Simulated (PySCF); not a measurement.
**Two runs on BNH₄**

System: BNH₄ (Boranamine).
Method of run A: TDDFT PBE0/def2-TZVP, vertical, gas phase, core orbitals frozen in the response (PySCF 2.14.0).

The geometry comes from this level: PBE0-D3(BJ)/def2-SVP. Text and figures count atoms from 1; the logs count them from 0 in places.

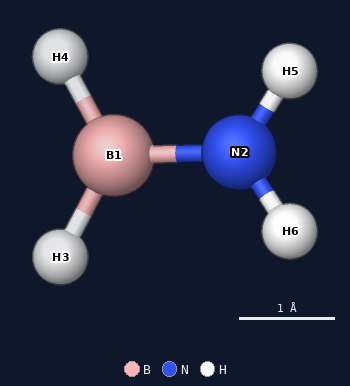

Fig. 1: The structure as given in the input (ball-and-stick view, seen at a tilt; atoms are numbered from 1 in the order of the input).

### The input, run A
```
{"job": {"kind": "uv", "xc": "PBE0", "basis": "def2-TZVP"}, "charge": 0, "multiplicity": 1}
B     -0.680986     0.028128    -0.017441
N      0.705094    -0.027518     0.003031
H     -1.310401    -1.005459    -0.023208
H     -1.226652     1.108352    -0.028656
H      1.293609     0.795552     0.009404
H      1.225576    -0.895076     0.013720
```

The first line tells a small driver script what to run in PySCF; the rest is the geometry in Å.

Hardware: 1 CPU thread, shared host.

### Output (run A)
```
coarse grid: 4632 points
cycle   1  E = -81.9421124123  dE = -3.652e-02  |g| = 3.242e-01  |ddm| = 1.532e+00
cycle   2  E = -81.9365411547  dE =  5.571e-03  |g| = 3.833e-01  |ddm| = 4.652e-01
cycle   3  E = -81.9675007197  dE = -3.096e-02  |g| = 5.597e-02  |ddm| = 2.383e-01
cycle   4  E = -81.9682499705  dE = -7.493e-04  |g| = 1.479e-02  |ddm| = 4.568e-02
cycle   5  E = -81.9683059580  dE = -5.599e-05  |g| = 1.229e-03  |ddm| = 9.638e-03
cycle   6  E = -81.9683064685  dE = -5.105e-07  |g| = 1.368e-04  |ddm| = 1.205e-03
final grid: 43688 points
cycle   7  E = -81.9628339447  dE = -2.355e-05  |g| = 5.754e-03  |ddm| = 2.201e-02
cycle   8  E = -81.9628275326  dE =  6.412e-06  |g| = 8.072e-03  |ddm| = 6.603e-03
cycle   9  E = -81.9628408007  dE = -1.327e-05  |g| = 5.826e-04  |ddm| = 3.779e-03
cycle  10  E = -81.9628408910  dE = -9.026e-08  |g| = 1.325e-04  |ddm| = 5.268e-04
cycle  11  E = -81.9628408958  dE = -4.810e-09  |g| = 1.266e-05  |ddm| = 1.176e-04
cycle  12  E = -81.9628408958  dE = -3.885e-11  |g| = 2.582e-06  |ddm| = 1.117e-05
converged SCF energy = -81.9628408958

Static polarisability (au): isotropic 24.429, principal 18.812 24.311 30.165

Singlet excitations
state   eV       nm        f      main configurations
  1   7.2170    171.8   0.00000   H-1->L 0.99
  2   8.0343    154.3   0.05008   H->L+1 0.99
  3   8.2156    150.9   0.19381   H->L 0.96
  4   8.5820    144.5   0.00224   H-1->L+1 0.99
  5   9.1815    135.0   0.00000   H->L+2 0.98
  6   9.4265    131.5   0.05597   H-2->L 0.97
  7   9.8795    125.5   0.03035   H-1->L+2 0.98
  8  10.2324    121.2   0.06131   H->L+3 0.97
  9  10.2823    120.6   0.07535   H-1->L+3 0.98
 10  10.7519    115.3   0.11569   H-2->L+1 0.96

Triplet excitations (Tamm-Dancoff, eV): 6.0120 6.5051 7.5930 8.3067
```

The input of run B differs as follows (lines with − go, lines with + come):
```diff
-"basis": "def2-TZVP"
+"basis": "def2-SVP"
```

What does this change do to the results?

The total energy of run B is 58.3 kcal/mol higher, which measures the change of settings and not a stability. The HOMO goes from −8.69 to −8.57 eV. The LUMO goes from 0.22 to 0.55 eV. The dipole moment goes from 2.00 to 2.23 D. The lowest excitation goes from 7.22 to 7.36 eV. The strongest computed line goes from 8.22 to 8.55 eV (the strongest in each run, whichever transition that is). The SCF takes 11 iterations against 12. The basis functions go from 86 to 48.

### Output (run B)
```
coarse grid: 4632 points
cycle   1  E = -81.8396068714  dE = -4.278e-02  |g| = 2.965e-01  |ddm| = 2.185e+00
cycle   2  E = -81.8381714172  dE =  1.435e-03  |g| = 3.281e-01  |ddm| = 5.054e-01
cycle   3  E = -81.8614631836  dE = -2.329e-02  |g| = 5.542e-02  |ddm| = 2.496e-01
cycle   4  E = -81.8622645185  dE = -8.013e-04  |g| = 9.924e-03  |ddm| = 5.397e-02
cycle   5  E = -81.8622923598  dE = -2.784e-05  |g| = 1.145e-03  |ddm| = 1.079e-02
cycle   6  E = -81.8622928183  dE = -4.585e-07  |g| = 4.379e-05  |ddm| = 1.654e-03
final grid: 43688 points
cycle   7  E = -81.8699258800  dE = -9.693e-06  |g| = 5.384e-03  |ddm| = 1.361e-02
cycle   8  E = -81.8699198416  dE =  6.038e-06  |g| = 7.613e-03  |ddm| = 8.553e-03
cycle   9  E = -81.8699324735  dE = -1.263e-05  |g| = 5.004e-04  |ddm| = 5.028e-03
cycle  10  E = -81.8699325532  dE = -7.964e-08  |g| = 5.745e-05  |ddm| = 5.904e-04
cycle  11  E = -81.8699325540  dE = -8.421e-10  |g| = 7.125e-06  |ddm| = 5.824e-05
converged SCF energy = -81.8699325540

Static polarisability (au): isotropic 21.111, principal 13.733 21.735 27.865

Singlet excitations
state   eV       nm        f      main configurations
  1   7.3598    168.5   0.00000   H-1->L 1.00
  2   8.5525    145.0   0.20756   H->L 0.97
  3   8.6360    143.6   0.02320   H->L+1 0.99
  4   9.2668    133.8   0.00007   H-1->L+1 0.99
  5   9.5516    129.8   0.06056   H-2->L 0.97
  6   9.8214    126.2   0.00000   H->L+2 1.00
  7  10.7795    115.0   0.07294   H-1->L+2 0.96
  8  11.4428    108.4   0.20170   H-2->L+1 0.95
  9  11.9043    104.2   0.01269   H->L+3 0.95
 10  12.2203    101.5   0.11394   H->L+4 0.90

Triplet excitations (Tamm-Dancoff, eV): 6.0265 6.6397 8.0932 8.4189
```

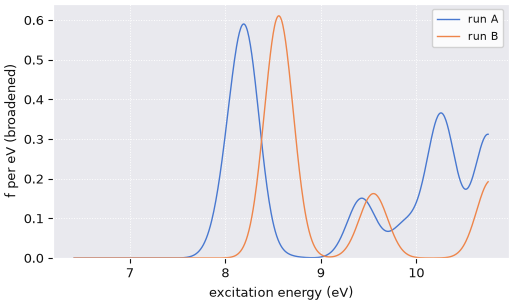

Fig. 2: Absorption of the two runs from their computed states, each broadened by a Gaussian of 0.35 eV full width; the range ends where the shorter list of states ends.

### The two runs side by side

| quantity | run A | run B |
| --- | --- | --- |
| outcome | converged | converged |
| total energy (hartree) | −81.962841 | −81.869933 |
| HOMO (eV) | −8.69 | −8.57 |
| LUMO (eV) | 0.22 | 0.55 |
| dipole moment (D) | 2.00 | 2.23 |
| lowest excitation (eV) | 7.22 | 7.36 |
| SCF iterations | 12 | 11 |
| strongest computed line (eV) | 8.22 | 8.55 |
| basis functions | 86 | 48 |
| wall time (shared host) | 2.1 s | 1.2 s |
